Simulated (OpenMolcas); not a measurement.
# C3H4O (SMILES C#CCO): a chain of runs

Wanted: the energy (singlet C3H4O, HF/ANO-RCC-MB), then the energy (singlet C3H4O, CASSCF(8,8)/ANO-RCC-VDZP), then the energy (singlet C3H4O, CASPT2(8,8)/ANO-RCC-VDZP), then the energy (triplet C3H4O, CASPT2(8,8)/ANO-RCC-VDZP) of C3H4O. 

The calculation is run with OpenMolcas 26.06.

### 1 The system as given

C3H4O: 8 atoms, total charge 0, spin state singlet. SMILES: `C#CCO`. The shape is that of a GFN2-xTB optimisation. This is one conformer, not always the lowest.

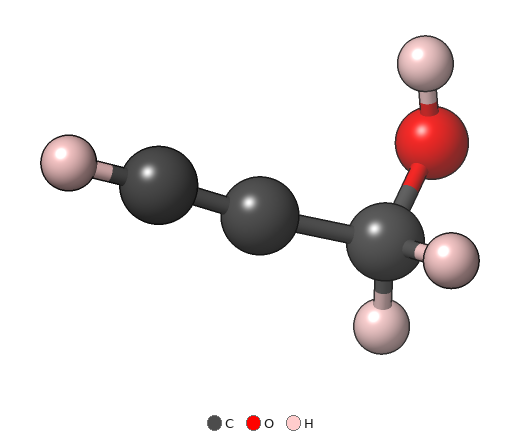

The structure, seen from a chosen angle (carbon dark grey, oxygen red, hydrogen pink).

### 2 The energy at HF/ANO-RCC-MB (DKH2) (run 1)

Contents of step1.input:

```
* C3H4O Hartree-Fock
&GATEWAY
COORD
8
bohr
C     -1.21649230     2.58452173    -2.05700468
C     -0.16750532     1.22372995    -0.58579620
C      0.99036767    -0.60012033     1.11282192
O     -0.55694008    -2.72575986     1.57741109
H     -2.09464803     3.84780364    -3.30749315
H      2.82634998    -1.18550079     0.31749289
H      1.31834853     0.27470949     2.95880089
H     -1.09948045    -3.41938383    -0.01623275
BASIS=ANO-RCC-MB
GROUP=NoSym
&SEWARD
&SCF
PRORBITALS=1 1
```

Launch:

```bash
$ export MOLCAS_MEM=1860
$ pymolcas step1.input > step1.log
```

What it wrote:

```text
--- Start Module: gateway ---
[...]
--- Stop Module: gateway /rc=_RC_ALL_IS_WELL_ ---
--- Start Module: seward ---
[...]
      Basis functions           24
--- Stop Module: seward /rc=_RC_ALL_IS_WELL_ ---
[...]
--- Start Module: scf ---
[...]
       Convergence after  11 Iterations
[...]
::    Total SCF energy                               -190.5950005925
[...]
      Total spin, S                                     0.0000000000
[...]
      Total electronic charge=   30.000000
      Total            charge=   -0.000000
[...]
      Dipole Moment (debye):
      Origin of the operator (angstrom)=   -0.1197   -0.0528    0.0644
                   X=  6.1153E-01               Y=  4.3566E-01               Z= -1.5501E+00           Total=  1.7223E+00
      Quadrupole Moment (debye*angstrom):
[...]
--- Stop Module: scf /rc=_RC_ALL_IS_WELL_ ---
[...]
```

It took 2.3 s on 1 thread of Arm Neoverse V2, shared host; peak memory 0.41 GiB.

### 3 A single-point energy at CASSCF(8,8)/ANO-RCC-VDZP (DKH2, RICD fitting) (run 2)

Contents of step2.input:

```
&GATEWAY
 Coord
 8
 bohr
 C     -1.21649230     2.58452173    -2.05700468
 C     -0.16750532     1.22372995    -0.58579620
 C      0.99036767    -0.60012033     1.11282192
 O     -0.55694008    -2.72575986     1.57741109
 H     -2.09464803     3.84780364    -3.30749315
 H      2.82634998    -1.18550079     0.31749289
 H      1.31834853     0.27470949     2.95880089
 H     -1.09948045    -3.41938383    -0.01623275
 Basis=ANO-RCC-MB
 Group=NoSym

&SEWARD

&RASSCF
 FileOrb=$CurrDir/step1.ScfOrb
 Spin=1
 Nactel=8 0 0
 Inactive=11
 Ras2=8
 OrbListing=Nothing
>>> COPY $Project.RunFile RUNFIL1
>>> COPY $Project.RasOrb INPORB

&GATEWAY
 Coord
 8
 bohr
 C     -1.21649230     2.58452173    -2.05700468
 C     -0.16750532     1.22372995    -0.58579620
 C      0.99036767    -0.60012033     1.11282192
 O     -0.55694008    -2.72575986     1.57741109
 H     -2.09464803     3.84780364    -3.30749315
 H      2.82634998    -1.18550079     0.31749289
 H      1.31834853     0.27470949     2.95880089
 H     -1.09948045    -3.41938383    -0.01623275
 Basis=ANO-RCC-VDZP
 Group=NoSym
 RICD

&SEWARD
>>> COPY $Project.RunFile RUNFIL2

&EXPBAS

&RASSCF
 FileOrb=$Project.ExpOrb
 Spin=1
 Nactel=8 0 0
 Inactive=11
 Ras2=8
 OrbListing=Nothing
 OrbAppear=Compact
```

Launch:

```bash
$ export MOLCAS_MEM=1860
$ pymolcas step2.input > step2.log
```

What it wrote:

```text
--- Start Module: gateway ---
[...]
      Basis functions           24
[...]
      Number of active orbitals                  8
[...]
      Spin quantum number                      0.0
[...]
      Active orbitals                            8
[...]
      Number of CSFs                          1764
[...]
      Number of root(s) required                 1
[...]
      Convergence after 22 iterations
[...]
      printout of CI-coefficients larger than  0.05 for root  1
      energy=    -190.718105
      conf/sym  11111111     Coeff  Weight
             1  22220000  -0.95764 0.91707
            20  22200200   0.13187 0.01739
            29  22udud00  -0.11655 0.01358
            42  2u2d0ud0   0.06696 0.00448
            58  22022000   0.13322 0.01775
            71  2ud2u0d0  -0.06681 0.00446
[...]
      Natural orbitals and occupation numbers for root  1
      sym 1:   1.978284   1.984123   1.931975   1.932652   0.067645   0.066869   0.016759   0.021692
      ************************************************************************************************************************
      *                                                    Final results                                                     *
[...]
::    RASSCF root number  1 Total energy:   -190.71810518
[...]
      Basis functions           76
[...]
--- Start Module: expbas ---
[...]
      Convergence after 14 iterations
[...]
      Natural orbitals and occupation numbers for root  1
      sym 1:   1.980083   1.982888   1.941849   1.942871   0.057790   0.056697   0.017915   0.019907
      ************************************************************************************************************************
      *                                                    Final results                                                     *
[...]
::    RASSCF root number  1 Total energy:   -190.99828534
[...]
```

Run time: 8.1 s. Hardware: 1 thread of Arm Neoverse V2, shared host; peak memory 0.41 GiB.

### 4 A single-point energy at CASPT2(8,8)/ANO-RCC-VDZP (DKH2, RICD fitting, ipea shift 0.25 Eh, pt2 variant SS) (run 3)

Contents of step3.input:

```
&gateway
 coord
 8
 bohr
 C     -1.21649230     2.58452173    -2.05700468
 C     -0.16750532     1.22372995    -0.58579620
 C      0.99036767    -0.60012033     1.11282192
 O     -0.55694008    -2.72575986     1.57741109
 H     -2.09464803     3.84780364    -3.30749315
 H      2.82634998    -1.18550079     0.31749289
 H      1.31834853     0.27470949     2.95880089
 H     -1.09948045    -3.41938383    -0.01623275
 basis=ANO-RCC-VDZP
 group=NoSym
 ricd

&seward

&rasscf
 fileorb=$CurrDir/step2.RasOrb
 spin=1
 nactel=8 0 0
 inactive=11
 ras2=8
 orblisting=Nothing
 orbappear=Compact

&caspt2
 imaginary=0.2
```

Launch:

```bash
$ export MOLCAS_MEM=1860
$ pymolcas step3.input > step3.log
```

What it wrote:

```text
--- Start Module: gateway ---
[...]
      Basis functions           76
[...]
--- Start Module: rasscf ---
[...]
      Number of active orbitals                  8
[...]
      Spin quantum number                      0.0
[...]
      Active orbitals                            8
[...]
      Number of CSFs                          1764
[...]
      Number of root(s) required                 1
[...]
      Convergence after  5 iterations
[...]
      printout of CI-coefficients larger than  0.05 for root  1
      energy=    -190.998285
      conf/sym  11111111     Coeff  Weight
             1  22220000   0.96262 0.92664
            20  22200200  -0.11897 0.01415
            29  22udud00   0.10600 0.01124
            42  2u2d0ud0  -0.06838 0.00468
            58  22022000  -0.12114 0.01468
            71  2ud2u0d0   0.06824 0.00466
[...]
      Natural orbitals and occupation numbers for root  1
      sym 1:   1.980086   1.982889   1.941853   1.942874   0.057786   0.056694   0.017914   0.019905
      ************************************************************************************************************************
      *                                                    Final results                                                     *
[...]
::    RASSCF root number  1 Total energy:   -190.99828534
[...]
      Total electronic charge=   30.000000
      Total            charge=   -0.000000
[...]
      Dipole Moment (debye):
      Origin of the operator (angstrom)=   -0.1197   -0.0528    0.0644
                   X=  5.4143E-01               Y=  6.3087E-01               Z= -1.4488E+00           Total=  1.6704E+00
      Quadrupole Moment (debye*angstrom):
[...]
      E2 (Variational):          -0.4747413999
      Total energy:            -191.4730267436
[...]
      Reference weight:           0.87046
[...]
::    CASPT2 Root  1     Total energy:   -191.47302674
[...]
```

It took 6.3 s on 1 thread of Arm Neoverse V2, shared host; peak memory 0.082 GiB.

### 5 The triplet: a single-point energy at CASPT2(8,8)/ANO-RCC-VDZP (DKH2, RICD fitting, ipea shift 0.25 Eh, pt2 variant SS) (run 4)

Contents of step4.inp:

```
* C3H4O CASPT2
&GATEWAY
Coord
8
angstrom
C       -0.643740       1.367670      -1.088520
C       -0.088640       0.647570      -0.309990
C        0.524080      -0.317570       0.588880
O       -0.294720      -1.442410       0.834730
H       -1.108440       2.036170      -1.750250
H        1.495640      -0.627340       0.168010
H        0.697640       0.145370       1.565730
H       -0.581820      -1.809460      -0.008590
Basis = ANO-RCC-VDZP
Group = NoSym
RICD
&SEWARD
&RASSCF
FileOrb = $CurrDir/step2.RasOrb
Spin = 3
Nactel = 8 0 0
Inactive = 11
Ras2 = 8
OrbListing = Nothing
OrbAppear = Compact
&CASPT2
Imaginary = 0.2
```

Launch:

```bash
$ export MOLCAS_MEM=1860
$ pymolcas step4.inp > step4.log
```

What it wrote:

```text
--- Start Module: gateway ---
[...]
      Basis functions           76
[...]
--- Start Module: rasscf ---
[...]
      Number of active orbitals                  8
[...]
      Spin quantum number                      1.0
[...]
      Active orbitals                            8
[...]
      Number of CSFs                          2352
[...]
      Number of root(s) required                 1
[...]
      Convergence after 15 iterations
[...]
      printout of CI-coefficients larger than  0.05 for root  1
      energy=    -190.768480
      conf/sym  11111111     Coeff  Weight
             2  222u0u00  -0.57798 0.33406
             5  22u2u000   0.78010 0.60855
            11  2u2200u0  -0.06339 0.00402
            12  2u22000u   0.05257 0.00276
           174  22u0u200   0.13475 0.01816
           245  220u2u00  -0.10844 0.01176
      Natural orbitals and occupation numbers for root  1
      sym 1:   1.979906   1.980916   1.332753   1.604118   0.666981   0.395302   0.019828   0.020197
      ************************************************************************************************************************
      *                                                    Final results                                                     *
[...]
::    RASSCF root number  1 Total energy:   -190.76848004
[...]
      Total electronic charge=   30.000000
      Total            charge=   -0.000000
[...]
      Dipole Moment (debye):
      Origin of the operator (angstrom)=   -0.1197   -0.0528    0.0644
                   X=  4.8909E-01               Y=  8.1438E-01               Z= -1.5738E+00           Total=  1.8383E+00
      Quadrupole Moment (debye*angstrom):
[...]
      E2 (Variational):          -0.4966753137
      Total energy:            -191.2651553489
[...]
      Reference weight:           0.86088
[...]
::    CASPT2 Root  1     Total energy:   -191.26515535
[...]
```

It took 7.5 s on 1 thread of Arm Neoverse V2, shared host; peak memory 0.082 GiB.

### 6 All runs side by side

| run | level | integral approximation | active rule | partner | energy (Eh) | dipole moment (D) of the reference | wall time |
| --- | --- | --- | --- | --- | --- | --- | --- |
| 1 | HF/ANO-RCC-MB (DKH2) | none | – | base | -190.595001 | 1.72 | 2.3 s |
| 2 | CASSCF(8,8)/ANO-RCC-VDZP (DKH2, RICD fitting) | RICD | frontier window | base | -190.998285 | 1.67 | 8.1 s |
| 3 | CASPT2(8,8)/ANO-RCC-VDZP (DKH2, RICD fitting, ipea shift 0.25 Eh, pt2 variant SS) | RICD | frontier window | base | -191.473027 | 1.67 | 6.3 s |
| 4 | CASPT2(8,8)/ANO-RCC-VDZP (DKH2, RICD fitting, ipea shift 0.25 Eh, pt2 variant SS) | RICD | frontier window | triplet | -191.265155 | 1.84 | 7.5 s |

### 7 Summary of results

```
                                        quantity          value
                           triplet: total energy  -191.26516 Eh
         triplet: dipole moment (CASSCF density)         1.84 D
vertical energy of the triplet above the singlet       5.656 eV
```

In words: At this shape the triplet lies 5.66 eV (130 kcal/mol) above the singlet. In run 1 the basis is minimal, so the values are rough. All runs together took 24 s, the longest 8.1 s.
